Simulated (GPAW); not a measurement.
# 1T-MnO2 monolayer in an electric field, part 2 of 2

Wanted: the out-of-plane polarisability of 1T-MnO2 monolayer.

GPAW 26.7.0; GPAW, PAW setups; layer in a repeated cell with vacuum, relaxation of atoms and in-plane cell (the session's first sound run).

So far. Step 5 (In a field): The dipole is now -0.0120 e Å, against -5.3e-5 in the run without a field. Step 8 (Field on): The dipole is now 0.0120 e Å, against -5.3e-5 in the run without a field.

## 9. Field on

Level of this step: GPAW, PAW setups; slab in vacuum (GPAW).

run.py

```python
import json
import numpy as np
from ase import Atoms
from gpaw import GPAW, PW
from gpaw.external import ConstantElectricField

slab = Atoms(
    ['O', 'Mn', 'O'],
    positions=[
        [1.42619, 0.82341, 9.00000],
        [-0.00000, 0.00000, 9.97885],
        [0.00000, 1.64682, 10.95770]],
    cell=[[2.85237, 0.0, 0.0], [-1.42619, 2.47023, 0.0], [0.0, 0.0, 19.9577]],
    pbc=[True, True, False],
    magmoms=[0.0, 4.0, 0.0])

slab.calc = GPAW(mode=PW(500), xc='PBE', kpts={'size': (12, 12, 1), 'gamma': True},
                 occupations={'name': 'fermi-dirac', 'width': 0.05}, nbands='160%',
                 convergence={'density': 1e-05}, maxiter=200,
                 poissonsolver={'dipolelayer': 'xy'},
                 external=ConstantElectricField(0.2, [0, 0, 1]),
                 symmetry={'tolerance': 1e-3}, txt='slab.txt')
result = {}
energy = slab.get_potential_energy()
fermi = slab.calc.get_fermi_level()
v = slab.calc.get_electrostatic_potential().mean((0, 1)) - fermi
n = slab.calc.get_pseudo_density().mean((0, 1))
L = slab.cell[2, 2]
z = np.arange(len(v)) * L / len(v)
low, high = slab.positions[:, 2].min(), slab.positions[:, 2].max()
below, above = np.interp([low - 6.8, high + 6.8], z, v)
slopes = [np.interp(x, z, np.gradient(v, z)) for x in (low - 6.8, high + 6.8)]
eps = np.array([[slab.calc.get_eigenvalues(k, s) for k in range(len(slab.calc.get_ibz_k_points()))]
                for s in range(slab.calc.get_number_of_spins())]) - fermi
top, bottom = eps[eps < 0].max(), eps[eps > 0].min()
dipole = slab.get_dipole_moment()[2]
print(f'energy {energy:.4f} eV, Fermi level {fermi:.4f} eV, dipole {dipole:.5f} e A')
print(f'potential 6.8 A off the faces, from the Fermi level: lower {below:.4f} eV, upper {above:.4f} eV')
print(f'slope of the potential there: lower {slopes[0]:.5f}, upper {slopes[1]:.5f} eV/A')
print(f'nearest levels on the mesh: {top:.4f} and {bottom:.4f} eV')
print('magnetic moment', round(slab.get_magnetic_moment(), 3))
result.update(energy=energy, fermi=fermi, dipole=dipole, below=below, above=above, slopes=slopes, edges=[top, bottom],
              z=z.tolist(), v=v.tolist(), n=n.tolist(), positions=slab.positions.tolist(),
              forces=slab.get_forces(apply_constraint=False).tolist(), moments=slab.get_magnetic_moments().tolist())
json.dump(result, open('result.json', 'w'))
```

Launch:

```console
OMP_NUM_THREADS=1 OPENBLAS_NUM_THREADS=1 python run.py
```

The program printed:

```text
energy -24.0430 eV, Fermi level -4.4878 eV, dipole 0.02393 e A
potential 6.8 A off the faces, from the Fermi level: lower 7.4741 eV, upper 6.8595 eV
slope of the potential there: lower -0.00088, upper 0.00088 eV/A
nearest levels on the mesh: -0.5984 and 0.5044 eV
magnetic moment 3.0
```

The job ended after 4 min (1 thread of Arm Neoverse V1, shared host; peak memory 0.46 GiB).

Electrostatic potential energy of an electron (without an applied field's), less the Fermi level, planar mean against z:

```tsv
z (Å)	electrostatic potential energy of an electron (without an applied field's), less the Fermi level, planar mean (eV)
0	7.17
2	7.47
4	7.47
6	7.47
8	6.74
10	-17.2
12	6.27
14	6.86
16	6.86
18	6.86
```

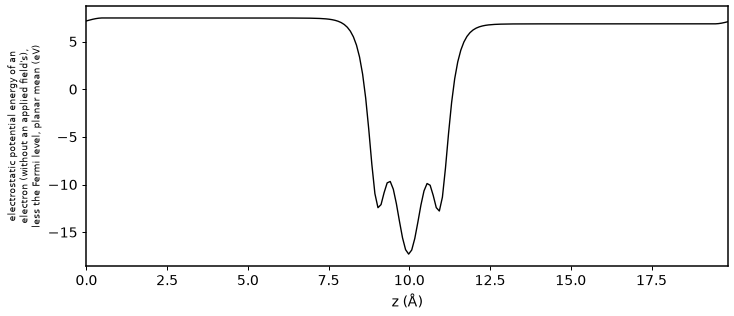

Electrostatic potential energy of an electron (without an applied field's), less the Fermi level, planar mean against z.

The dipole is now 0.0239 e Å, against -5.3e-5 in the run without a field.

## 10. In a field

Edit run.py of step 9 so:

```diff
@@ -20,3 +20,3 @@
                  poissonsolver={'dipolelayer': 'xy'},
-                 external=ConstantElectricField(0.2, [0, 0, 1]),
+                 external=ConstantElectricField(0.3, [0, 0, 1]),
                  symmetry={'tolerance': 1e-3}, txt='slab.txt')
```

The program printed:

```text
energy -24.0459 eV, Fermi level -4.4888 eV, dipole 0.03591 e A
potential 6.8 A off the faces, from the Fermi level: lower 7.6291 eV, upper 6.7071 eV
slope of the potential there: lower -0.00088, upper 0.00088 eV/A
nearest levels on the mesh: -0.5983 and 0.5043 eV
magnetic moment 3.0
```

The job ended after 4 min (1 thread; peak memory 0.46 GiB).

The dipole is now 0.0359 e Å, against -5.3e-5 in the run without a field.

## 11. The series

The members are put on one axis.

This step: induced dipole against applied field (GPAW 26.7.0).

The dipole along the normal by field:

```tsv
field (V/Å)	dipole along the normal (e·Å)
-0.200	-0.0239
-0.100	-0.0120
-0.050	-0.00598
0.000	-5.3e-5
0.050	0.00598
0.100	0.0120
0.200	0.0239
0.300	0.0359
```

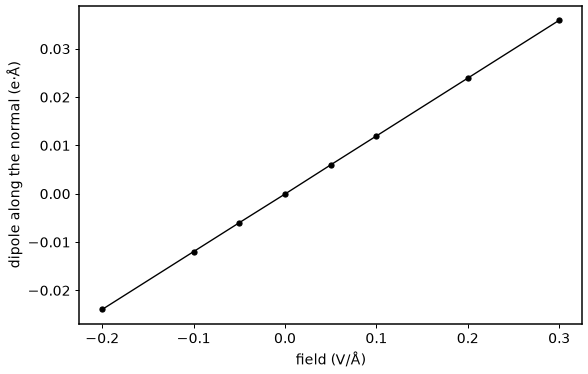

Dipole along the normal against field.

## 12. A changed run

One more run, with changed settings.

This step: GPAW, PAW setups; slab in vacuum (GPAW 26.7.0).

Edit run.py of step 10 so:

```diff
@@ -3,4 +3,3 @@
 from ase import Atoms
-from gpaw import GPAW, PW
-from gpaw.external import ConstantElectricField
+from gpaw import GPAW
 
@@ -16,7 +15,6 @@
 
-slab.calc = GPAW(mode=PW(500), xc='PBE', kpts={'size': (12, 12, 1), 'gamma': True},
+slab.calc = GPAW(mode='fd', h=0.4, xc='PBE', kpts={'size': (12, 12, 1), 'gamma': True},
                  occupations={'name': 'fermi-dirac', 'width': 0.05}, nbands='160%',
-                 convergence={'density': 1e-05}, maxiter=200,
+                 convergence={'density': 1e-05}, maxiter=100,
                  poissonsolver={'dipolelayer': 'xy'},
-                 external=ConstantElectricField(0.3, [0, 0, 1]),
                  symmetry={'tolerance': 1e-3}, txt='slab.txt')
```

The program printed:

```text
energy -39.7161 eV, Fermi level -6.6608 eV, dipole -0.00006 e A
potential 6.8 A off the faces, from the Fermi level: lower 6.6608 eV, upper 6.6608 eV
slope of the potential there: lower -0.00000, upper 0.00000 eV/A
nearest levels on the mesh: -0.6740 and 0.6337 eV
magnetic moment 3.0
```

Run time: 31 s. Hardware: 1 thread; peak memory 0.18 GiB.

The run finished. A setting was moved off its sound value on purpose, so it serves as a test and not as the result.

The fault put into the input: a grid far too coarse (mode = "fd" and h = 0.4).

Side by side:

```tsv
quantity	this run	sound run	difference
upper work function (eV)	6.6608	7.1655	-0.505
lower work function (eV)	6.6608	7.1655	-0.505
upper ionisation energy (eV)	7.3348	7.7643	-0.429
sum of the site moments (μB)	2.9427	2.8904	0.0523
```

The two runs differ clearly in the upper work function: 6.66 eV against 7.17 eV.

## 13. Outcome

* work function, both faces (Fermi level placed in the gap by the smearing): 7.17 eV
* ionisation energy from the upper face (highest filled level on the mesh): 7.76 eV
* electron affinity from the upper face (lowest empty Kohn-Sham level on the mesh): 6.66 eV
* dipole along the normal: -5.3e-5 e Å, near the numerical noise
* induced dipole per field: 0.120 e Å per V/Å
* out-of-plane polarisability per area, α/(ε0 A): 3.07 Å

The field induces 0.120 e Å per V/Å, a polarisable thickness α/(ε0 A) of 3.07 Å beside 1.96 Å between the outermost nuclei. A perfect conductor would give the distance between its two image planes; a dielectric of thickness t gives t(1 - 1/ε). The levels nearest the Fermi level on the mesh lie 1.10 eV apart, so the slab is gapped there: the smearing puts the Fermi level inside the gap, and from either face the ionisation energy is the work function plus 0.60 eV. Both are Kohn-Sham levels on the mesh, and semilocal gaps are too small, so the affinity tends to come out too large and the ionisation energy too small. The induced dipole is linear in the field over this range. One magnetic start was tried; another order may lie lower. The layer's cell and atoms come from the relaxation; spin-orbit coupling and temperature are left out.

[Logs are printed without paths, hosts, clocks, repeated set-up lines and the standing remarks that a program may print on its own settings, such as how far it seeks lower states.]

[Hosts, paths, dates, database ids (printed as entryN), source tags and the programs' standing remarks are cut or masked in the printed files.]
